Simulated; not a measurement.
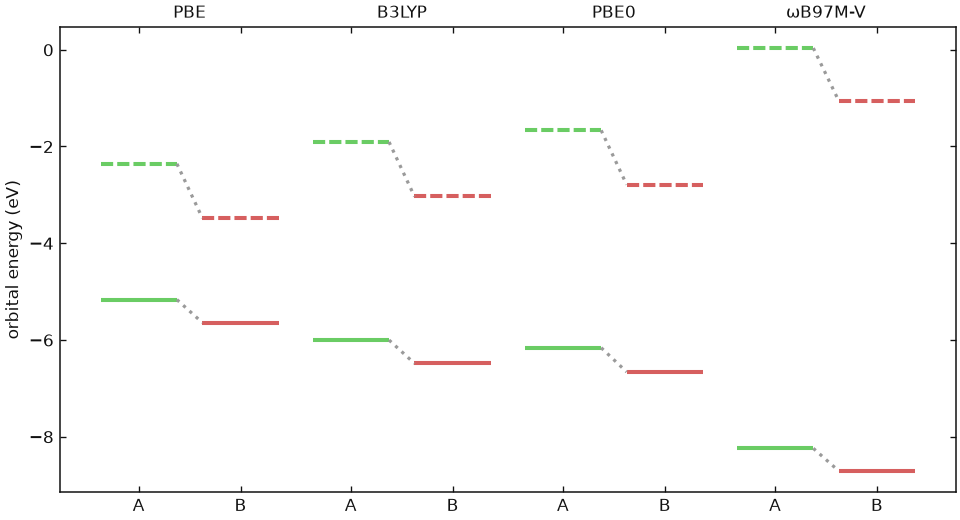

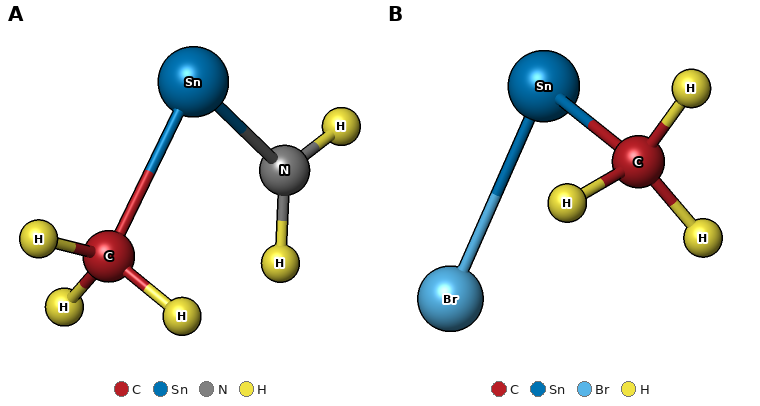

One change: A, CH₅NSn (SMILES [CH3][Sn][NH2]), becomes B, CH₃BrSn (SMILES [CH3][Sn][Br]). NH₂ on Sn is replaced by Br. HOMO (solid) and LUMO (dashed) computed in def2-TZVPP at PBE0-D4/def2-TZVP geometries, both minima by their frequencies, gas phase. Empty levels above zero depend strongly on the basis.

> What does the change do to HOMO and LUMO?

PBE: the HOMO falls by 0.48 eV, the LUMO falls by 1.12 eV, and the separation goes from 2.81 to 2.16 eV. B3LYP: the HOMO falls by 0.48 eV, the LUMO falls by 1.13 eV, and the separation goes from 4.10 to 3.45 eV. PBE0: the HOMO falls by 0.50 eV, the LUMO falls by 1.12 eV, and the separation goes from 4.50 to 3.87 eV. ωB97M-V: the HOMO falls by 0.47 eV, the LUMO falls by 1.09 eV, and the separation goes from 8.28 to 7.65 eV.

> Do the functionals agree on the effect?

They agree on the direction for both levels; the HOMO shift lies between −0.50 and −0.47 eV and the LUMO shift between −1.13 and −1.09 eV, while the separations themselves differ by up to 5.5 eV between functionals.

Known limits of this run: core potentials past krypton; spin-orbit coupling is left out, and with Sn it can shift these values.
